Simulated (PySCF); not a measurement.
Run report: B2H3Cl3, property calculation (part 1 of 2)

The run: property calculation of B2H3Cl3 (diborane tri Cl). Method and program: HF/6-311++G(2d,2p), RHF (PySCF 2.14.0).

The geometry comes from this level: GFN1-xTB.

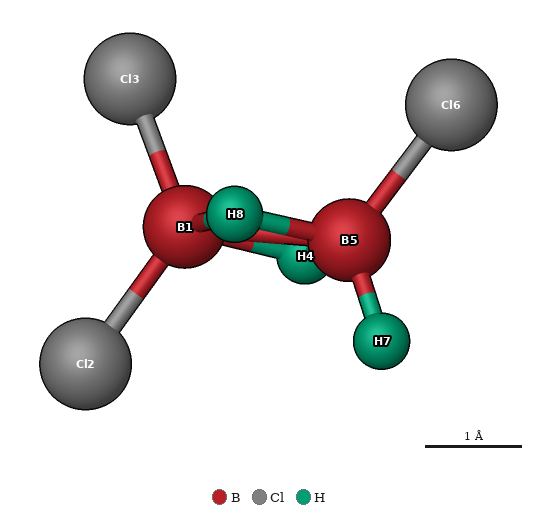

The structure as given in the input (ball-and-stick view, seen at a tilt; atoms are numbered from 1 in the order of the input).

**Input (calc.py)**
```python
# diborane tri Cl
import numpy
from pyscf import gto, scf, lo

molecule = gto.M(
    atom='geometry.xyz',
    spin=0,
    basis='6-311++g(2d,2p)',
    max_memory=1860,
    verbose=4,
    charge=0,
)

mf = scf.RHF(molecule)
mf.conv_tol = 1e-10
mf.kernel()
if not mf.converged:
    mf = mf.newton().run(mf.mo_coeff, mf.mo_occ)

e_final = mf.e_tot
print(f'total energy: {e_final:.8f} hartree')
mf.analyze()
quad = mf.quad_moment()
occ = mf.mo_coeff[:, mf.mo_occ > 0]
iaos = lo.vec_lowdin(lo.iao.iao(molecule, occ), mf.get_ovlp())
c = iaos.T @ mf.get_ovlp() @ occ
pop_iao, q_iao = scf.hf.mulliken_pop(lo.iao.reference_mol(molecule), (c * mf.mo_occ[mf.mo_occ > 0]) @ c.T, numpy.eye(c.shape[0]), verbose=0)
print('IAO charges', numpy.round(q_iao, 4))
```

**File geometry.xyz**
```
8

B     -0.601570     0.660970    -0.203050
Cl    -2.350720     0.433460    -0.080080
Cl     0.057580     2.207480    -0.730800
H     -0.041010    -0.389700    -0.886020
B      0.551400    -0.766420     0.239430
Cl     2.310750    -0.577500     0.128210
H      0.063330    -1.782340     0.586530
H      0.010240     0.214040     0.945780
```

Hardware: 1 thread of Arm Neoverse V2, 24 GiB of memory available, shared host.

Run as:
```bash
OMP_NUM_THREADS=1 python calc.py
```

**What the program printed**
```
PySCF version 2.14.0

[INPUT] num. atoms = 8
[INPUT] num. electrons = 64
[INPUT] charge = 0
[INPUT] spin (= nelec alpha-beta = 2S) = 0
[INPUT] symmetry False subgroup None
[INPUT] Mole.unit = angstrom
[INPUT] Symbol           X                Y                Z      unit          X                Y                Z       unit  Magmom
[INPUT]  1 B     -0.601570000000   0.660970000000  -0.203050000000 AA   -1.136802544755   1.249052276554  -0.383708889593 Bohr   0.0
[INPUT]  2 Cl    -2.350720000000   0.433460000000  -0.080080000000 AA   -4.442216995538   0.819120685954  -0.151329268055 Bohr   0.0
[INPUT]  3 Cl     0.057580000000   2.207480000000  -0.730800000000 AA    0.108810430252   4.171532625455  -1.381011851832 Bohr   0.0
[INPUT]  4 H     -0.041010000000  -0.389700000000  -0.886020000000 AA   -0.077497668368  -0.736426270743  -1.674335140887 Bohr   0.0
[INPUT]  5 B      0.551400000000  -0.766420000000   0.239430000000 AA    1.041994985085  -1.448323896389   0.452457126005 Bohr   0.0
[INPUT]  6 Cl     2.310750000000  -0.577500000000   0.128210000000 AA    4.366684642339  -1.091316836936   0.242281786430 Bohr   0.0
[INPUT]  7 H      0.063330000000  -1.782340000000   0.586530000000 AA    0.119676355469  -3.368134460857   1.108381063841 Bohr   0.0
[INPUT]  8 H      0.010240000000   0.214040000000   0.945780000000 AA    0.019350795516   0.404476979702   1.787265174091 Bohr   0.0

nuclear repulsion = 290.506894927686
number of shells = 85
number of NR pGTOs = 287
number of NR cGTOs = 189
basis = 6-311++g(2d,2p)
ecp = {}

******** <class 'pyscf.scf.hf.RHF'> ********
method = RHF
initial guess = minao
damping factor = 0
level_shift factor = 0
DIIS = <class 'pyscf.scf.diis.CDIIS'>
diis_start_cycle = 1
diis_space = 8
diis_damp = 0
SCF conv_tol = 1e-10
SCF conv_tol_grad = None
SCF max_cycles = 50
direct_scf = True
direct_scf_tol = 1e-13
Set gradient conv threshold to 1e-05
Initial guess from minao.
init E= -1430.5479496331
  HOMO = -0.350083301021535  LUMO = 0.038856333967193  gap/eV = 10.58359
cycle= 1 E= -1429.634545336  delta_E= 0.913  |g|= 0.555  |ddm|= 3.03
  HOMO = -0.461890580614372  LUMO = -0.0067393432955623  gap/eV = 12.38530
cycle= 2 E= -1429.71467426645  delta_E= -0.0801  |g|= 0.329  |ddm|=  1.1
  HOMO = -0.448224363613195  LUMO = 0.042927061835536  gap/eV = 13.36491
cycle= 3 E= -1429.74456255585  delta_E= -0.0299  |g|= 0.0509  |ddm|= 0.387
  HOMO = -0.447318787561313  LUMO = 0.0432274733670837  gap/eV = 13.34844
cycle= 4 E= -1429.74596428624  delta_E= -0.0014  |g|= 0.0118  |ddm|= 0.14
  HOMO = -0.448299837133888  LUMO = 0.0429593194478684  gap/eV = 13.36784
cycle= 5 E= -1429.74604393178  delta_E= -7.96e-05  |g|= 0.00417  |ddm|= 0.0409
  HOMO = -0.448543234009062  LUMO = 0.0429523235071709  gap/eV = 13.37428
cycle= 6 E= -1429.74605464294  delta_E= -1.07e-05  |g|= 0.00141  |ddm|= 0.0153
  HOMO = -0.448554582420352  LUMO = 0.0429539463807055  gap/eV = 13.37463
cycle= 7 E= -1429.74605618089  delta_E= -1.54e-06  |g|= 0.000308  |ddm|= 0.00692
  HOMO = -0.448574126451486  LUMO = 0.0429564116256938  gap/eV = 13.37523
cycle= 8 E= -1429.74605625772  delta_E= -7.68e-08  |g|= 6.43e-05  |ddm|= 0.00153
  HOMO = -0.448574336300177  LUMO = 0.0429567077454208  gap/eV = 13.37524
cycle= 9 E= -1429.74605626007  delta_E= -2.35e-09  |g|= 1.68e-05  |ddm|= 0.000193
  HOMO = -0.448574434109865  LUMO = 0.0429567211729474  gap/eV = 13.37524
cycle= 10 E= -1429.74605626026  delta_E= -1.87e-10  |g|= 4.72e-06  |ddm|= 7.3e-05
  HOMO = -0.44857506781116  LUMO = 0.0429566802249233  gap/eV = 13.37526
cycle= 11 E= -1429.74605626028  delta_E= -1.98e-11  |g|= 1.17e-06  |ddm|= 2.28e-05
  HOMO = -0.448574948485205  LUMO = 0.0429566823744479  gap/eV = 13.37526
```

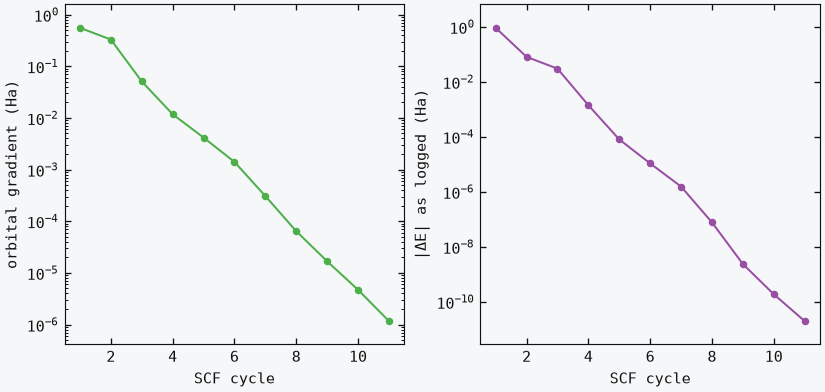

Convergence of the self-consistent field: orbital gradient and size of the energy change against the SCF cycle. The residual falls at every step.

```
Extra cycle  E= -1429.74605626028  delta_E= 4.09e-12  |g|= 5.29e-07  |ddm|= 4.33e-06
converged SCF energy = -1429.74605626028
total energy: -1429.74605626 hartree
**** SCF Summaries ****
Total Energy =                       -1429.746056260277101
Nuclear Repulsion Energy =             290.506894927685835
One-electron Energy =                -2551.873501017206763
Two-electron Energy =                  831.620549829243828
Two-electron Coulomb Energy =          923.224429218792693
DFT Exchange-Correlation Energy =      -91.603879389548865
HOMO-LUMO gap [eV] =                    13.375256948362166
**** MO energy ****
MO #1   energy= -104.853578368419  occ= 2
MO #2   energy= -104.851840265125  occ= 2
MO #3   energy= -104.83937774603   occ= 2
MO #4   energy= -10.5813926756803  occ= 2
MO #5   energy= -10.5797392691736  occ= 2
MO #6   energy= -10.5670249534201  occ= 2
MO #7   energy= -8.04961135692925  occ= 2
MO #8   energy= -8.04796253771606  occ= 2
MO #9   energy= -8.04704949035035  occ= 2
MO #10  energy= -8.04694309503749  occ= 2
MO #11  energy= -8.04540483433895  occ= 2
MO #12  energy= -8.04525478895831  occ= 2
MO #13  energy= -8.03524515859777  occ= 2
MO #14  energy= -8.03280418772616  occ= 2
MO #15  energy= -8.03265473440794  occ= 2
MO #16  energy= -7.76916867512961  occ= 2
MO #17  energy= -7.70142150844962  occ= 2
MO #18  energy= -1.15815718319534  occ= 2
MO #19  energy= -1.11907685720681  occ= 2
MO #20  energy= -1.11152660829807  occ= 2
MO #21  energy= -0.884791471306779 occ= 2
MO #22  energy= -0.670316780696409 occ= 2
MO #23  energy= -0.629504289766282 occ= 2
MO #24  energy= -0.608520214607579 occ= 2
MO #25  energy= -0.59531367188303  occ= 2
MO #26  energy= -0.555358434397353 occ= 2
MO #27  energy= -0.505321463766475 occ= 2
MO #28  energy= -0.494723074881387 occ= 2
MO #29  energy= -0.482275749499651 occ= 2
MO #30  energy= -0.467999083555106 occ= 2
MO #31  energy= -0.458265064625456 occ= 2
MO #32  energy= -0.448574948485205 occ= 2
MO #33  energy= 0.0429566823744479 occ= 0
MO #34  energy= 0.0559443702987889 occ= 0
MO #35  energy= 0.0621119264314771 occ= 0
MO #36  energy= 0.066493454798953  occ= 0
MO #37  energy= 0.0785540195083198 occ= 0
MO #38  energy= 0.085177758951057  occ= 0
MO #39  energy= 0.0952167920869198 occ= 0
MO #40  energy= 0.0987811910392582 occ= 0
MO #41  energy= 0.105617600036719  occ= 0
MO #42  energy= 0.129147026017499  occ= 0
MO #43  energy= 0.135033552101542  occ= 0
MO #44  energy= 0.137707288340405  occ= 0
MO #45  energy= 0.145225871350722  occ= 0
MO #46  energy= 0.150238923842558  occ= 0
MO #47  energy= 0.171199058586088  occ= 0
MO #48  energy= 0.172292844881025  occ= 0
MO #49  energy= 0.172846483752714  occ= 0
MO #50  energy= 0.183573299781097  occ= 0
MO #51  energy= 0.198612145841654  occ= 0
MO #52  energy= 0.200789629501722  occ= 0
MO #53  energy= 0.203222737450698  occ= 0
MO #54  energy= 0.207410698455655  occ= 0
MO #55  energy= 0.218060006942099  occ= 0
MO #56  energy= 0.226204705971644  occ= 0
MO #57  energy= 0.258568163795148  occ= 0
MO #58  energy= 0.263057877074566  occ= 0
MO #59  energy= 0.287484723717727  occ= 0
MO #60  energy= 0.301461128015383  occ= 0
MO #61  energy= 0.307305601663146  occ= 0
MO #62  energy= 0.330767893958909  occ= 0
MO #63  energy= 0.362161880182479  occ= 0
MO #64  energy= 0.412250651595676  occ= 0
MO #65  energy= 0.42281219003141   occ= 0
MO #66  energy= 0.440887658117991  occ= 0
MO #67  energy= 0.448569077138223  occ= 0
MO #68  energy= 0.486204636110343  occ= 0
MO #69  energy= 0.495037118191354  occ= 0
MO #70  energy= 0.518064898199432  occ= 0
MO #71  energy= 0.530361562246779  occ= 0
MO #72  energy= 0.544214874821025  occ= 0
MO #73  energy= 0.555436614561519  occ= 0
MO #74  energy= 0.568097975537797  occ= 0
MO #75  energy= 0.570944757552224  occ= 0
MO #76  energy= 0.586133675477723  occ= 0
MO #77  energy= 0.601687274386215  occ= 0
MO #78  energy= 0.611191126119174  occ= 0
MO #79  energy= 0.620678165419016  occ= 0
MO #80  energy= 0.623780179449909  occ= 0
MO #81  energy= 0.635062531079273  occ= 0
MO #82  energy= 0.642547601861703  occ= 0
MO #83  energy= 0.649706113924145  occ= 0
MO #84  energy= 0.660588776823093  occ= 0
MO #85  energy= 0.667445538357852  occ= 0
MO #86  energy= 0.676448703400768  occ= 0
MO #87  energy= 0.679352045183207  occ= 0
MO #88  energy= 0.694845135325019  occ= 0
MO #89  energy= 0.695918630499646  occ= 0
MO #90  energy= 0.725594906940604  occ= 0
MO #91  energy= 0.762199714398715  occ= 0
MO #92  energy= 0.831214447972893  occ= 0
MO #93  energy= 0.831502213692447  occ= 0
MO #94  energy= 0.870370919394286  occ= 0
MO #95  energy= 0.884376159718562  occ= 0
MO #96  energy= 0.915461261851692  occ= 0
MO #97  energy= 0.924829370308979  occ= 0
MO #98  energy= 0.966631617014161  occ= 0
MO #99  energy= 0.972783583918412  occ= 0
MO #100 energy= 1.00834081232708   occ= 0
MO #101 energy= 1.00953478631003   occ= 0
MO #102 energy= 1.04400380157081   occ= 0
MO #103 energy= 1.08942912288957   occ= 0
MO #104 energy= 1.09229619314612   occ= 0
MO #105 energy= 1.1491933462231    occ= 0
MO #106 energy= 1.16447408599696   occ= 0
MO #107 energy= 1.21476826608425   occ= 0
MO #108 energy= 1.25194993389758   occ= 0
MO #109 energy= 1.30840073588619   occ= 0
MO #110 energy= 1.32002197328672   occ= 0
MO #111 energy= 1.44667101523513   occ= 0
MO #112 energy= 1.46257409262784   occ= 0
MO #113 energy= 1.48071643770756   occ= 0
MO #114 energy= 1.48572295385484   occ= 0
MO #115 energy= 1.49379645575891   occ= 0
MO #116 energy= 1.53041981188082   occ= 0
MO #117 energy= 1.53831355957268   occ= 0
MO #118 energy= 1.59243516915319   occ= 0
MO #119 energy= 1.65291880115039   occ= 0
MO #120 energy= 1.70089233961374   occ= 0
MO #121 energy= 2.17643970591012   occ= 0
MO #122 energy= 2.18252496194184   occ= 0
MO #123 energy= 2.22173845298353   occ= 0
MO #124 energy= 2.27297735094977   occ= 0
MO #125 energy= 2.38209209983071   occ= 0
MO #126 energy= 2.40020359780236   occ= 0
MO #127 energy= 2.443189276886     occ= 0
MO #128 energy= 2.50469141344722   occ= 0
MO #129 energy= 2.55337942316144   occ= 0
MO #130 energy= 2.5689880511771    occ= 0
MO #131 energy= 2.59511678077476   occ= 0
MO #132 energy= 2.61492275787477   occ= 0
MO #133 energy= 2.65329766868096   occ= 0
MO #134 energy= 2.65685007456216   occ= 0
MO #135 energy= 2.66539115872433   occ= 0
MO #136 energy= 2.681318550788     occ= 0
MO #137 energy= 2.68298000573526   occ= 0
MO #138 energy= 2.7286360770037    occ= 0
MO #139 energy= 2.74722897797945   occ= 0
MO #140 energy= 2.75595170436099   occ= 0
MO #141 energy= 2.77821179024218   occ= 0
MO #142 energy= 2.79209441890991   occ= 0
```

The PySCF run behind this (8 atoms in its input) took 14 s of wall time on one thread of Arm Neoverse V2. The machine was shared with other jobs.
